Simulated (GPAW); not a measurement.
## Energy mapping worked by hand: free-standing square Os monolayer, spacing 3.069 A

Aim: get Heisenberg couplings of free-standing square Os monolayer, spacing 3.069 A from the energies of collinear orders, with pencil and paper, and test them on an order left out of the fit.

Calculated with GPAW 26.7.0; PBE; plane waves with GPAW's PAW setups, scalar-relativistic.

### Step 1. The structure

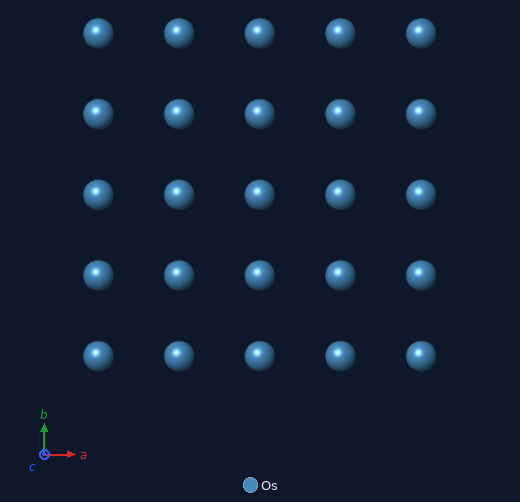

The starting structure, seen from above (osmium blue). 4×4×1 cells are drawn. Some periodic images of atoms are drawn too.

The cell holds 1 atom: 1 Os. Its edges and angles: a = 3.069 Å, b = 3.069 Å, c = 14.000 Å, α = 90.0°, β = 90.0°, γ = 90.0°. model lattice. Vacuum lies along c.

Coordinates:

```cif
data_structure
_symmetry_space_group_name_H-M 'P 1'
_symmetry_Int_Tables_number 1
_cell_length_a 3.0690
_cell_length_b 3.0690
_cell_length_c 14.0000
_cell_angle_alpha 90.000
_cell_angle_beta 90.000
_cell_angle_gamma 90.000
_cell_volume 131.86
loop_
_atom_site_label
_atom_site_type_symbol
_atom_site_fract_x
_atom_site_fract_y
_atom_site_fract_z
_atom_site_occupancy
Os1 Os 0.00000 0.00000 0.50000 1
```

### Step 2. The parallel order

All energies count from this run.

File order1.py:

```python
import json
import numpy as np
from ase import Atoms
from ase.parallel import paropen, parprint
from gpaw import GPAW

atoms = Atoms(['Os'],
    cell=[[3.069, 0.0, 0.0],
         [0.0, 3.069, 0.0],
         [0.0, 0.0, 14.0]],
    scaled_positions=[[0.0, 0.0, 0.5]],
    pbc=True,
    magmoms=[1.0])
atoms.calc = GPAW(mode={'name': 'pw', 'ecut': 550},
    xc='PBE',
    kpts={'size': (10, 10, 1), 'gamma': True},
    occupations={'name': 'fermi-dirac', 'width': 0.05},
    convergence={'density': 1e-05, 'energy': 1e-05},
    maxiter=200,
    eigensolver='davidson',
    symmetry={'tolerance': 1e-4},
    txt='order1.txt')
e = atoms.get_potential_energy(force_consistent=True)
res = {'free_energy': e, 'energy_sigma0': atoms.get_potential_energy(), 'fermi_energy': atoms.calc.get_fermi_level()}
res['moments'] = atoms.get_magnetic_moments().tolist()
res['total'] = atoms.get_magnetic_moment()
parprint('site moments (muB):', np.round(res['moments'], 3))
parprint(f"total moment: {res['total']:.3f} muB")
parprint(f'free energy: {e:.6f} eV')
atoms.calc.write('order1.gpw')
n = atoms.calc.get_pseudo_density()
up, down = (atoms.calc.get_pseudo_density(spin=i) for i in (0, 1))
np.savez('grids.npz', density=n, spin=up - down)
with paropen('results.json', 'w') as f:
    json.dump(res, f)
```

Started as:

```
OMP_NUM_THREADS=1 python3 order1.py > order1.log
```

The program printed:

```text
site moments (muB): [2.323]
total moment: 2.811 muB
free energy: -5.834077 eV

--- order1.txt ---
Input parameters:
  mode=PW(ecut=550),
  convergence={'density': 1e-05, 'energy': 1e-05},
  eigensolver=Davidson(niter=2),
  kpts=MonkhorstPack(size=(10, 10, 1), gamma=True),
  maxiter=200,
  occupations=Occupations(name='fermi-dirac', width=0.05),
  symmetry=Symmetry(tolerance=0.0001),
  xc=XC(name='PBE')

[...]
|          3 |        -7.522 |     1.000 |        -6.831 |     1.000 |
|          4 |        -5.627 |     1.000 |        -4.690 |     1.000 |
[...]
|          8 |        -2.511 |     0.125 |        -0.733 |     0.000 |
|          9 |        -1.408 |     0.000 |        -0.592 |     0.000 |
|         10 |         1.803 |     0.000 |         1.978 |     0.000 |
|         11 |         2.903 |     0.000 |         3.065 |     0.000 |

No gap
No difference between direct/indirect transitions


[key lines of the parts left out:]
Free energy:      -5.834077
Converged in 22 steps
dipole moment: (-10.787211, -10.787211, -0.000004)  # |e|*Ang
Fermi level: -2.608
```

Elapsed: 26 s, on 1 MPI rank of Intel Xeon 6975P-C (Granite Rapids), shared host; peak memory 0.23 GiB.

Spin moment in the augmentation sphere by atom:

```csv
atom,spin moment in the augmentation sphere (μB)
Os1,2.32
```

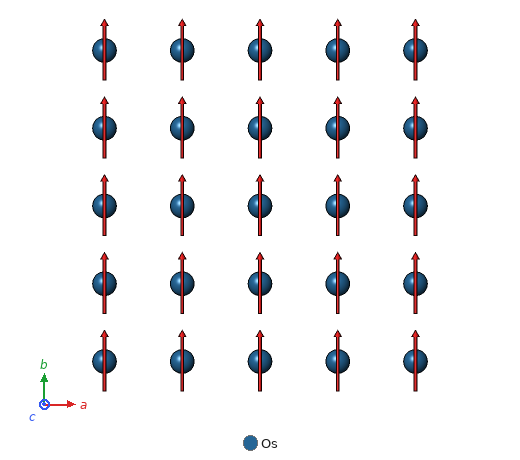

Spin moment in the augmentation sphere as arrows, the longest 2.32 μB. Up and down stand for the sign. Arrows give size and sign along the axis of quantisation, drawn up and down the page. 4×4×1 cells are drawn. Some periodic images of atoms are drawn too.

Numbers from this step:

```
magnetization : 2.811 μB
final state   : ferromagnetic
```

After 22 cycles the largest moment stands at 2.32 μB.

### Step 3. The orders used for the fit

The other orders were run with the same settings, on meshes that hold the same points. Free energies (smearing 0.05 eV, its entropy term included) are divided by the number of Os atoms; q is in fractions of the reciprocal vectors of the first run's cell.

```csv
order,atoms,mesh,free energy (eV),eV per Os,largest moment (μB)
F +,1,10×10×1,-5.8341,-5.8341,2.32
"AF q=(1/2,1/2,0) +-",2,5×10×1,-11.4484,-5.7242,1.98
```

### Step 4. Counting neighbours

With E = −Σ J e_i·e_j over ordered pairs of unit vectors, turning a neighbour from parallel to opposed costs 2J a Os atom. So an order lies 2 Σ n J over the parallel one, n being the opposed neighbours in each shell.

```csv
shell,distance (Å),neighbours,"opposed in AF q=(1/2,1/2,0) +-","opposed in AF q=(0,1/2,0) +-"
J1,3.07,4,4,2
J2,4.34,4,0,4
```

Only J1 is kept.

### Step 5. Solving

```
2 × 4 × J1 = +109.88 meV    (AF q=(1/2,1/2,0) +-)
J1 = +13.74 meV
```

### Step 6. The test

The couplings now give the orders that were left out:

```
2 × 2 × (+13.74) = +54.96 meV    (AF q=(0,1/2,0) +-)
```

The runs themselves:

```csv
order,atoms,mesh,free energy (eV),eV per Os,largest moment (μB),over the parallel order (meV),foretold (meV)
"AF q=(0,1/2,0) +-",2,10×5×1,-11.5375,-5.7687,2.12,+65.34,+54.96
```

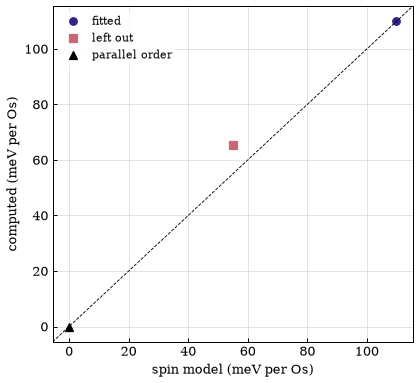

Computed energies of the orders against the model; the dashed line marks agreement.

### Step 7. What came out

```json
{
  "J1 (Os–Os at 3.07 Å)": "13.7 meV",
  "largest miss on the orders left out": "10 meV"
}
```

What this shows: The model misses the order left out by 10 meV, 9.4 % of the span of the orders, so it holds on this test. The first dropped shell that the test feels is J2 at 4.34 Å. The site moments spread by 15 % over the orders, so moments are not rigid and part of the miss lies outside a spin model. In a metal couplings reach far, and the mesh was not tested. The couplings are effective ones: further shells with opposed neighbours are folded into them or show in the miss. No mean-field temperature is given: it needs a model that holds, an unfrustrated order and couplings in all three dimensions.

[Logs and program files are shortened in this print: banners, set-up blocks, solver, clock and traceback lines can be left out without a mark of their own.]

[Logs are printed without paths, hosts, clocks, repeated set-up lines and the standing remarks that a program may print on its own settings, such as how far it seeks lower states.]

[Hosts, paths, dates, database ids (printed as entryN), source tags and the programs' standing remarks are cut or masked in the printed files.]

[Where a cell is said to come from a database of computed structures, the database is the Materials Project.]
